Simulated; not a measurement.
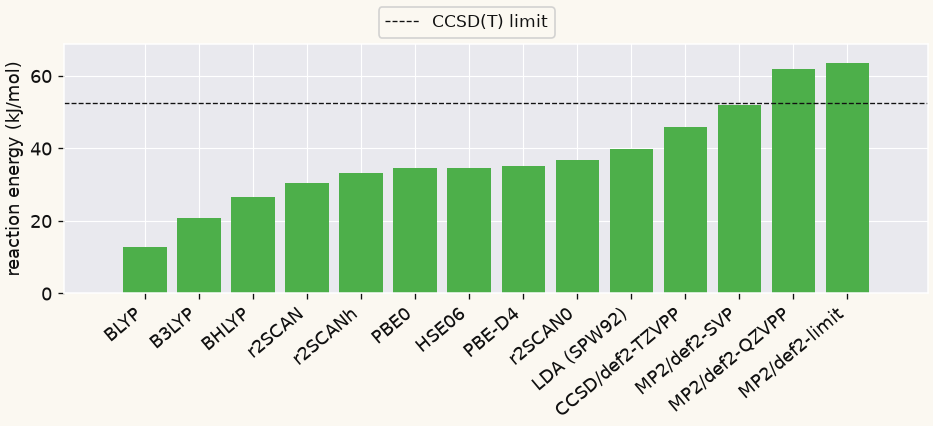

Electronic reaction energy of C₃H₈S₂ (SCCCS) + HF (F) → CH₃FS (FCS) + C₂H₆S (CCS) (SMILES in brackets) at several levels (functionals in def2-TZVPP unless a basis is named), isolated molecules at PBE0-D4 triple-zeta geometries, minima by their frequencies, no zero-point or thermal terms. The line is frozen-core CCSD(T) at the basis limit (MP2 extrapolated from triple and quadruple zeta, plus CCSD(T) less MP2 in a smaller set). No dispersion term is added to BLYP, B3LYP, BHLYP, r2SCAN, r2SCANh, PBE0, HSE06 and r2SCAN0. The distance of CCSD/def2-TZVPP, MP2/def2-SVP and MP2/def2-QZVPP to the limit includes basis error.

Question: What do zero-point energy and temperature add?

Answer: Zero-point change 4.1 kJ/mol; at 298.15 K and 1 bar the CCSD(T) limit plus thermal terms gives an enthalpy of reaction of 53.3 and a free energy of 45.9 kJ/mol (harmonic PBE0-D4 modes, ideal gas).

Question: Give the values.

Answer:
| level | kJ/mol | less CCSD(T) limit |
| --- | --- | --- |
| BLYP | 12.9 | −39.5 |
| B3LYP | 20.9 | −31.5 |
| BHLYP | 26.5 | −25.9 |
| r2SCAN | 30.5 | −21.9 |
| r2SCANh | 33.1 | −19.3 |
| PBE0 | 34.6 | −17.8 |
| HSE06 | 34.6 | −17.8 |
| PBE-D4 | 35.2 | −17.2 |
| r2SCAN0 | 36.7 | −15.7 |
| LDA (SPW92) | 40.0 | −12.4 |
| CCSD/def2-TZVPP | 46.0 | −6.4 |
| MP2/def2-SVP | 51.9 | −0.5 |
| MP2/def2-QZVPP | 61.9 | 9.5 |
| MP2/def2-limit | 63.6 | 11.2 |
| CCSD(T) limit | 52.4 | 0.0 |

Known limits of this run: one conformer of each flexible molecule.
